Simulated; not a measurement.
# MoSi₂N₄ monolayer: electron bands in an electric field

MoSi₂N₄ monolayer, a = 2.886 Å in the plane. Calculated with the PBE functional (a plane-wave cutoff of 420 eV and 18 × 18 × 1 k-points). The field stands at right angles to the layer. Each panel has its zero at its own valence-band top.

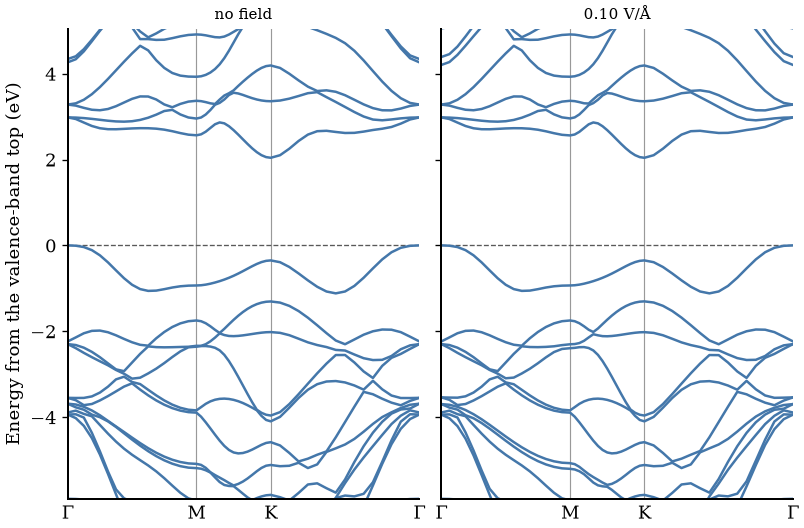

| field | gap on the path (eV) | smallest vertical gap (eV) | valence top | conduction bottom |
| --- | --- | --- | --- | --- |
| no field | 2.04 | 2.39 | Γ | K |
| 0.10 V/Å | 2.04 | 2.39 | Γ | K |

The gap on this path changes by less than 0.01 eV. PBE as a rule gives too small a gap, so the measured one is probably larger. Spin–orbit coupling isn't included.

Wall times of the underlying runs (PBE-D3(BJ), Si2MoN4, 7 atoms, k-mesh 18×18×1, cutoff 420 eV), all on 2 threads of Arm Neoverse V1, shared host:

| run | wall time |
| --- | --- |
| SCF, bands and DOS | 26 s |
| SCF and bands | 27 s |
